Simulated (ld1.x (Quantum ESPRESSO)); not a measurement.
**Zr: generating and testing a PAW potential**

Do these settings give a usable potential? It is generated, then checked for transferability, scattering, ghosts and hardness.

The numbers are computed with ld1.x (Quantum ESPRESSO) 7.5 (BLYP, scalar-relativistic, spin-unpolarised reference atom).

### 1 Settings

The settings as typed:

| Property | Result |
| --- | --- |
| element | zirconium (Zr, Z = 40) |
| type | PAW |
| frozen core | [Ar] 3d10 |
| valence charge | 12 |
| reference configuration | 4s2 4p6 4d2 5s1.5 5p0.5 |
| partial waves | 4s (bound): rcut 2.30, rcutus 2.40 bohr; 5s (bound): rcut 2.30, rcutus 2.40 bohr; 4p (bound): rcut 1.80, rcutus 2.15 bohr; 5p (bound): rcut 1.80, rcutus 2.15 bohr; 4d (bound): rcut 2.40, rcutus 2.75 bohr; 4d channel at 4.6 Ry: rcut 2.40, rcutus 2.75 bohr; 4f channel at 0.2 Ry: rcut 1.95, rcutus 2.30 bohr |
| local potential | all-electron potential smoothed inside 1.85 bohr (lloc = -1) |
| core correction | Bessel-smoothed model core inside 1.05 bohr |
| augmentation charge | GAUSS, radius 2.05 bohr |

An earlier all-electron run gives the scale for the radii.

All-electron outer shells of the reference configuration (BLYP, scalar-relativistic, ld1.x):

```csv
shell,level (eV),outermost node (bohr),outermost maximum (bohr)
3p,-318.01,0.18,0.40
3d,-175.17,–,0.35
4s,-54.93,0.55,1.08
4p,-32.87,0.56,1.17
5s,-4.70,1.46,3.11
4d,-3.98,0.58,1.61
5p,-1.64,1.70,4.10
```

### 2 Generating the potential

Zr.in reads:

```
 &input
   title='Zr', zed=40., rel=1, dft='BLYP', iswitch=3,
   config='[Kr] 4d2 4f-2 5s1.5 5p0.5',
   nld=4, rlderiv=3.00, eminld=-6.0, emaxld=5.0, deld=0.02
 /
 &inputp
   pseudotype=3, lpaw=.true., tm=.true., lloc=-1, rcloc=1.85,
   nlcc=.true., new_core_ps=.true., rcore=1.05,
   which_augfun='GAUSS', rmatch_augfun=2.05,
   file_pseudopw='Zr.UPF', file_wfcaegen='ae.wfc', file_wfcncgen='nc.wfc', file_beta='beta', file_chi='chi', file_wfcusgen='us.wfc'
 /
7
4S  1  0   2.00   0.00  2.30  2.40  0.0
5S  2  0   1.50   0.00  2.30  2.40  0.0
4P  2  1   6.00   0.00  1.80  2.15  0.0
5P  3  1   0.50   0.00  1.80  2.15  0.0
4D  3  2   2.00   0.00  2.40  2.75  0.0
4D  3  2   0.00   4.60  2.40  2.75  0.0
4F  4  3  -2.00   0.20  1.95  2.30  0.0
 &test
   configts(1)='4s2 4p6 4d2 5s1.5 5p0.5'
 /
```

On the command line:

```bash
$ ld1.x < Zr.in > Zr.out
```

What the program wrote to Zr.out (without the banner and most projector matrices):

```text
     Program LD1 v.7.5

     !!!!!!!!!!!!!!!!!!! WARNING !!!!!!!!!!!!!!!!!!!!!!!
     Message from routine ld1_readin:
     US requires at least two energies per channel 4F
     !!!!!!!!!!!!!!!!!!!!!!!!!!!!!!!!!!!!!!!!!!!!!!!!!!!
     --------------------------- All-electron run ----------------------------

     Zr
     scalar relativistic calculation

     atomic number is 40.00
     dft =BLYP   lsd =0 sic =0 latt =0  beta=0.20 tr2=1.0E-14
     Exchange-correlation= BLYP
                           (   1   3   1   3   0   0   0)
     mesh =1225 r(mesh) = 100.59681 a.u. xmin = -7.00 dx = 0.01250
     1 Ry =  13.60569312 eV, c = 137.03599908

     n l     nl                  e(Ry)          e(Ha)          e(eV)
     1 0     1S 1( 2.00)     -1310.4256      -655.2128    -17829.2487
     2 0     2S 1( 2.00)      -181.6000       -90.8000     -2470.7934
     2 1     2P 1( 6.00)      -161.9679       -80.9839     -2203.6854
     3 0     3S 1( 2.00)       -29.7662       -14.8831      -404.9895
     3 1     3P 1( 6.00)       -23.3731       -11.6865      -318.0066
     4 0     4S 1( 2.00)        -4.0376        -2.0188       -54.9343
     4 1     4P 1( 6.00)        -2.4158        -1.2079       -32.8682
     3 2     3D 1(10.00)       -12.8746        -6.4373      -175.1683
     4 2     4D 1( 2.00)        -0.2927        -0.1464        -3.9829
     5 0     5S 1( 1.50)        -0.3451        -0.1726        -4.6953
     5 1     5P 1( 0.50)        -0.1203        -0.0602        -1.6368

     final scf error:  7.2E-15 reached in  23 iterations

     Etot =   -7197.979575 Ry,   -3598.989787 Ha,  -97933.501202 eV

     Ekin =    7401.472259 Ry,    3700.736129 Ha,  100702.160212 eV
     Encl =  -17328.936117 Ry,   -8664.468058 Ha, -235772.186954 eV
     Eh   =    2958.249231 Ry,    1479.124616 Ha,   40249.031219 eV
     Exc  =    -228.764948 Ry,    -114.382474 Ha,   -3112.505679 eV

     normalization and overlap integrals

     s(1S/1S) =  1.000000  <r> =   0.0371  <r2> =    0.0019  r(max) =   0.0241
     s(2S/2S) =  1.000000  <r> =   0.1626  <r2> =    0.0312  r(max) =   0.1368
     s(2P/2P) =  1.000000  <r> =   0.1417  <r2> =    0.0245  r(max) =   0.1093
     s(3S/3S) =  1.000000  <r> =   0.4586  <r2> =    0.2412  r(max) =   0.4060
     s(3P/3P) =  1.000000  <r> =   0.4623  <r2> =    0.2491  r(max) =   0.4010
     s(4S/4S) =  1.000000  <r> =   1.2118  <r2> =    1.6665  r(max) =   1.0764
     s(4P/4P) =  1.000000  <r> =   1.3685  <r2> =    2.1520  r(max) =   1.1748
     s(3D/3D) =  1.000000  <r> =   0.4527  <r2> =    0.2479  r(max) =   0.3451
     s(4D/4D) =  1.000000  <r> =   2.2673  <r2> =    6.4180  r(max) =   1.6058
     s(5S/5S) =  1.000000  <r> =   3.6795  <r2> =   15.4909  r(max) =   3.1147
     s(5P/5P) =  1.000000  <r> =   5.1530  <r2> =   31.0318  r(max) =   4.1005

     ------------------------ End of All-electron run ------------------------

     --------------------- Generating PAW atomic setup --------------------

      Generating local potential from pseudized AE potential:
      Matching radius rcloc =   1.8500

      Local pseudo, rcloc= 1.842 Estimated cut-off energy=     7.30 Ry

      Computing core charge for nlcc:

       r > 1.06 : true rho core
      Core charge pseudized with two Bessel functions
      Integrated core pseudo-charge :   5.64
      Wfc-us  4S rcutus= 2.426  Estimated cut-off energy=     9.81 Ry
      Wfc-us  5S rcutus= 2.426  Estimated cut-off energy=    20.13 Ry
      Wfc-us  4P rcutus= 2.141  Estimated cut-off energy=    18.49 Ry
      Wfc-us  5P rcutus= 2.141  Estimated cut-off energy=    34.19 Ry
      Wfc-us  4D rcutus= 2.749  Estimated cut-off energy=    15.33 Ry
      Wfc-us  4D rcutus= 2.749  Estimated cut-off energy=    18.70 Ry
      Wfc-us  4F rcutus= 2.307  Estimated cut-off energy=    26.68 Ry

     Required augmentation: GAUSS   radius:    2.050000
     Message from routine us2paw:
     GAUSS augmentation functions are ususally harder than BESSEL; use BESSEL instead unless you have discontinuity in local potential

     Estimated PAW energy = -307.582039 Ryd

     The PAW screened D coefficients
     1.13477     3.55647     0.00000     0.00000     0.00000     0.00000
     0.00000
     3.55647     3.13581     0.00000     0.00000     0.00000     0.00000
     0.00000
     0.00000     0.00000    -0.05206     0.47681     0.00000     0.00000
     0.00000
     0.00000     0.00000     0.47681     0.14259     0.00000     0.00000
     0.00000
     0.00000     0.00000     0.00000     0.00000    -0.19136     0.07808
     0.00000
     0.00000     0.00000     0.00000     0.00000     0.07808     0.68881
     0.00000
     0.00000     0.00000     0.00000     0.00000     0.00000     0.00000
    -0.02540

     The PAW descreened D coefficients (US)
     2.77045     0.54462     0.00000     0.00000     0.00000     0.00000
     0.00000
     0.54462    -0.33963     0.00000     0.00000     0.00000     0.00000
     0.00000
     0.00000     0.00000     1.28665    -0.21904     0.00000     0.00000
     0.00000
     0.00000     0.00000    -0.21904    -0.42750     0.00000     0.00000
     0.00000
     0.00000     0.00000     0.00000     0.00000     2.00107     2.08502
     0.00000
     0.00000     0.00000     0.00000     0.00000     2.08502     1.15330
     0.00000
     0.00000     0.00000     0.00000     0.00000     0.00000     0.00000
     0.01287

     ------------------- End of pseudopotential generation -------------------

     [... the all-electron block is printed once more ...]


     Computing logarithmic derivative in   2.98139
     Computing logarithmic derivative in   2.98139
     Computing the partial wave expansion
     R is outside the sphere for l=    0 j= 0.00
     R is outside the sphere for l=    0 j= 0.00
     R is outside the sphere for l=    1 j= 0.00
     R is outside the sphere for l=    1 j= 0.00
     R is outside the sphere for l=    2 j= 0.00
     R is outside the sphere for l=    2 j= 0.00
     R is outside the sphere for l=    3 j= 0.00

     ---------------------- Testing the pseudopotential ----------------------

     Zr
     scalar relativistic calculation

     atomic number is 40.00   valence charge is 12.00
     dft = SLA  LYP  B88  BLYP   lsd =0 sic =0 latt =0  beta=0.20 tr2=1.0E-14
     mesh =1225 r(mesh) = 100.59681 xmin = -7.00 dx = 0.01250

     n l     nl             e AE (Ry)        e PS (Ry)    De AE-PS (Ry)
     1 0     4S   1( 2.00)       -4.03759       -4.03757       -0.00003
     2 1     4P   1( 6.00)       -2.41577       -2.41574       -0.00002
     3 2     4D   1( 2.00)       -0.29274       -0.29273       -0.00001
     2 0     5S   1( 1.50)       -0.34510       -0.34510       -0.00000
     3 1     5P   1( 0.50)       -0.12030       -0.12030       -0.00000

     eps = 9.0E-15  iter = 12

     Etot =   -7197.979575 Ry,   -3598.989787 Ha,  -97933.501202 eV
     Etotps =  -307.582038 Ry,    -153.791019 Ha,   -4184.866825 eV

     Ekin =     137.300492 Ry,      68.650246 Ha,    1868.068357 eV
     Encl =    -289.444163 Ry,    -144.722081 Ha,   -3938.088453 eV
     Ehrt =      73.326650 Ry,      36.663325 Ha,     997.659893 eV
     Ecxc =    -228.765017 Ry,    -114.382509 Ha,   -3112.506622 eV
     (Ecc =     -11.923975 Ry,      -5.961987 Ha,    -162.233939 eV)

     ---------------------- End of pseudopotential test ----------------------
```

Run time: 2.2 s. Hardware: 1 thread, shared host. (Generation and the later configuration tests together.)

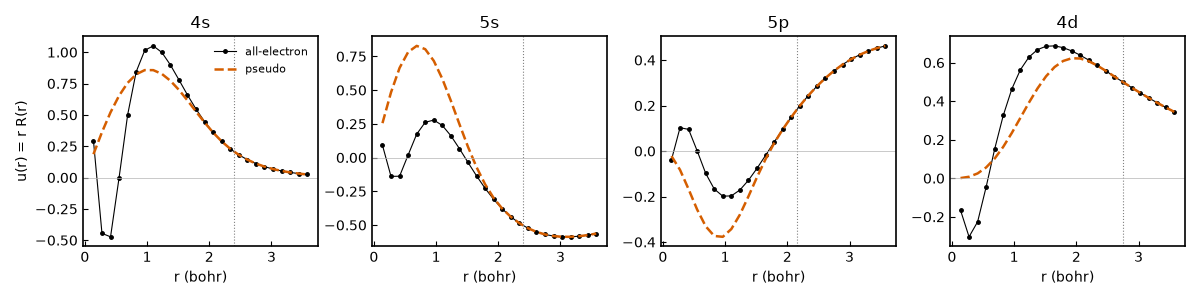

All-electron and pseudo partial waves (4s, 5s, 5p, 4d), with the matching radii dotted. The curves join 26 sampled radii, too few to resolve the innermost nodes.

### 3 Testing the new file in other configurations

Zr.test.in reads:

```
 &input
   title='Zr', zed=40., rel=1, dft='BLYP', iswitch=2,
   config='[Kr] 4d2 4f-2 5s1.5 5p0.5'
 /
 &test
   file_pseudo='Zr.UPF', nconf=8,
   configts(1)='4s2 4p6 4d2 5s1.5 5p0.5',
   configts(2)='4s2 4p6 4d2 5s2 5p0',
   configts(3)='4s2 4p6 4d2 5s1 5p0',
   configts(4)='4s2 4p6 4d2 5s0 5p0',
   configts(5)='4s2 4p6 4d2 5s0 5p1',
   configts(6)='4s2 4p5 4d2 5s2 5p0',
   configts(7)='4s2 4p6 4d3 5s1 5p0',
   configts(8)='4s2 4p6 4d2 5s1 5p1'
 /
```

On the command line:

```bash
$ ld1.x < Zr.test.in > Zr.test.out
```

Zr.test.out, the pseudopotential blocks:

```text
     ---------------------- Testing the pseudopotential ----------------------

     Zr
     scalar relativistic calculation

     atomic number is 40.00   valence charge is 12.00
     dft =SLA  LYP  B88  BLYP   lsd =0 sic =0 latt =0  beta=0.20 tr2=1.0E-14
     mesh =1225 r(mesh) = 100.59681 xmin = -7.00 dx = 0.01250

     n l     nl             e AE (Ry)        e PS (Ry)    De AE-PS (Ry)
     1 0     4S   1( 2.00)       -4.03759       -4.03757       -0.00003
     2 1     4P   1( 6.00)       -2.41577       -2.41574       -0.00002
     3 2     4D   1( 2.00)       -0.29274       -0.29273       -0.00001
     2 0     5S   1( 1.50)       -0.34510       -0.34510       -0.00000
     3 1     5P   1( 0.50)       -0.12030       -0.12030       -0.00000

     eps = 5.1E-15  iter =  9

     Etot =   -7197.979575 Ry,   -3598.989787 Ha,  -97933.501202 eV
     Etotps =  -307.582039 Ry,    -153.791019 Ha,   -4184.866829 eV

     Ekin =     137.300492 Ry,      68.650246 Ha,    1868.068367 eV
     Encl =    -289.444164 Ry,    -144.722082 Ha,   -3938.088469 eV
     Ehrt =      73.326650 Ry,      36.663325 Ha,     997.659896 eV
     Ecxc =    -228.765017 Ry,    -114.382509 Ha,   -3112.506623 eV
     (Ecc =     -11.923975 Ry,      -5.961987 Ha,    -162.233939 eV)

     ---------------------- End of pseudopotential test ----------------------

     ---------------------- Testing the pseudopotential ----------------------

     Zr
     [...]
     n l     nl             e AE (Ry)        e PS (Ry)    De AE-PS (Ry)
     1 0     4S   1( 2.00)       -3.99058       -3.98931       -0.00127
     2 1     4P   1( 6.00)       -2.36893       -2.36759       -0.00135
     3 2     4D   1( 2.00)       -0.25176       -0.25126       -0.00050
     2 0     5S   1( 2.00)       -0.31606       -0.31629        0.00023
     3 1     5P   1( 0.00)       -0.09866       -0.09851       -0.00014

     eps = 5.5E-15  iter = 43

     Etot =   -7198.090096 Ry,   -3599.045048 Ha,  -97935.004919 eV
     Etotps =  -307.692656 Ry,    -153.846328 Ha,   -4186.371848 eV
     dEtot_ae =      -0.110521 Ry
     dEtot_ps =      -0.110617 Ry,   Delta E=       0.000096 Ry

     [...]
     ---------------------- End of pseudopotential test ----------------------

     ---------------------- Testing the pseudopotential ----------------------

     Zr
     [...]
     n l     nl             e AE (Ry)        e PS (Ry)    De AE-PS (Ry)
     1 0     4S   1( 2.00)       -4.48502       -4.48589        0.00087
     2 1     4P   1( 6.00)       -2.86308       -2.86390        0.00082
     3 2     4D   1( 2.00)       -0.72480       -0.72500        0.00020
     2 0     5S   1( 1.00)       -0.73128       -0.73102       -0.00025
     3 1     5P   1( 0.00)       -0.45935       -0.45940        0.00005

     eps = 9.2E-15  iter = 16

     Etot =   -7197.571135 Ry,   -3598.785567 Ha,  -97927.944089 eV
     Etotps =  -307.173577 Ry,    -153.586789 Ha,   -4179.309427 eV
     dEtot_ae =       0.408440 Ry
     dEtot_ps =       0.408462 Ry,   Delta E=      -0.000021 Ry

     [...]
     ---------------------- End of pseudopotential test ----------------------

     ---------------------- Testing the pseudopotential ----------------------

     Zr
     [...]
     n l     nl             e AE (Ry)        e PS (Ry)    De AE-PS (Ry)
     1 0     4S   1( 2.00)       -5.06280       -5.06583        0.00303
     2 1     4P   1( 6.00)       -3.43825       -3.44110        0.00284
     3 2     4D   1( 2.00)       -1.26785       -1.26821        0.00035
     2 0     5S   1( 0.00)       -1.19314       -1.19177       -0.00137
     3 1     5P   1( 0.00)       -0.86994       -0.86985       -0.00009

     eps = 9.7E-15  iter = 18

     Etot =   -7196.612266 Ry,   -3598.306133 Ha,  -97914.898021 eV
     Etotps =  -306.215395 Ry,    -153.107698 Ha,   -4166.272698 eV
     dEtot_ae =       1.367309 Ry
     dEtot_ps =       1.366643 Ry,   Delta E=       0.000665 Ry

     [...]
     ---------------------- End of pseudopotential test ----------------------

     ---------------------- Testing the pseudopotential ----------------------

     Zr
     [...]
     n l     nl             e AE (Ry)        e PS (Ry)    De AE-PS (Ry)
     1 0     4S   1( 2.00)       -4.56961       -4.57257        0.00296
     2 1     4P   1( 6.00)       -2.94658       -2.94937        0.00279
     3 2     4D   1( 2.00)       -0.79640       -0.79671        0.00032
     2 0     5S   1( 0.00)       -0.78031       -0.77930       -0.00101
     3 1     5P   1( 1.00)       -0.49980       -0.49975       -0.00005

     eps = 5.4E-15  iter = 19

     Etot =   -7197.295031 Ry,   -3598.647516 Ha,  -97924.187509 eV
     Etotps =  -306.898197 Ry,    -153.449098 Ha,   -4175.562685 eV
     dEtot_ae =       0.684544 Ry
     dEtot_ps =       0.683842 Ry,   Delta E=       0.000702 Ry

     [...]
     ---------------------- End of pseudopotential test ----------------------
```

3 tests gave no usable energy difference (4s2 4p5 4d2 5s2 5p0; 4s2 4p6 4d3 5s1 5p0; 4s2 4p6 4d2 5s1 5p1); the test run stopped with "negative rho".

The tests as a table, with energies relative to 4s2 4p6 4d2 5s1.5 5p0.5.

```tsv
valence configuration	charge	ΔE all-electron (eV)	error AE − PS (meV)
4s2 4p6 4d2 5s2 5p0	0	-1.504	+1.3
4s2 4p6 4d2 5s1 5p0	+1	5.557	-0.3
4s2 4p6 4d2 5s0 5p0	+2	18.603	+9.0
4s2 4p6 4d2 5s0 5p1	+1	9.314	+9.6
```

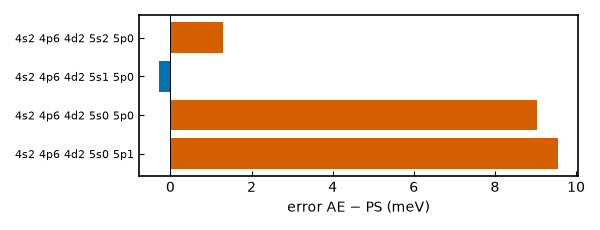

Error of the potential in each test configuration.

### 4 Does it scatter like the atom?

Taken from the files of the generation run. The phase is arctan(r·u′/u) with u = r·R, unwrapped, with energies in Ry. A pole is an energy at which the radial function vanishes at the test radius. The pseudo phase is shifted by a multiple of π to meet the all-electron one at the reference energy. Levels narrower than the energy grid can be missing from the poles. Left out: p, where the overlap operator is not positive , so their phases aren't trusted. The last column is the largest difference on the grid between −1 and +1 Ry.

| channel | radius (bohr) | reference (Ry) | poles AE | poles PS | window around the reference with phases within 0.05 rad (Ry) | largest difference near zero (rad) |
| --- | --- | --- | --- | --- | --- | --- |
| s | 2.98 | -0.35 | -4.02, 1.76 | -4.01, 1.79 | below 4.0 | 0.002 |
| d | 2.98 | -0.29 | 0.13, 4.71 | 0.13, 4.71 | the whole range | 0.003 |
| f | 2.98 | 0.20 | 2.52 | 2.59 | below 3.4 | 0.001 |

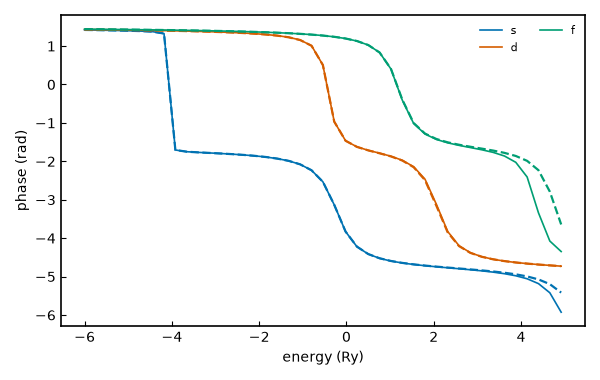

Phases by channel: all-electron solid, pseudo dashed.

### 5 Cutoff and ghost test in a Bessel basis

This step uses the generator's waves and projectors in a separate script. Basis: spherical Bessel functions vanishing at 20 bohr, q² up to the cutoff; potential fixed at the reference.

No cutoffs are read. The overlap operator is not positive in p (lowest eigenvalue -0.244), so the test is not defined there. The ghost test is not conclusive.

### 6 What came out

```
                                                quantity                                                 value
                                                 cutoffs                                        not determined
                                            bound ghosts                                        not determined
                            largest test error (AE − PS)  +9.6 meV, for 4s2 4p6 4d2 5s0 5p1 (3 tests unsolved)
largest phase difference near zero energy, channels read                                             0.003 rad
         lowest eigenvalue of the overlap (Bessel basis)                                            -0.244 (p)
```

The overlap operator is not positive definite in p, so a plane-wave run would break down once the basis is large enough. By total energies transferability is good where solved: the largest error is 9.6 meV on 9.3 eV, for 4s2 4p6 4d2 5s0 5p1. The test run broke off, so later configurations gave nothing; the verdict rests on few tests. No cutoffs are read. Ghosts could not be judged. Near zero energy the phases of the channels with partial waves that could be evaluated agree within 0.003 rad. All of this concerns the isolated atom, not yet a solid.
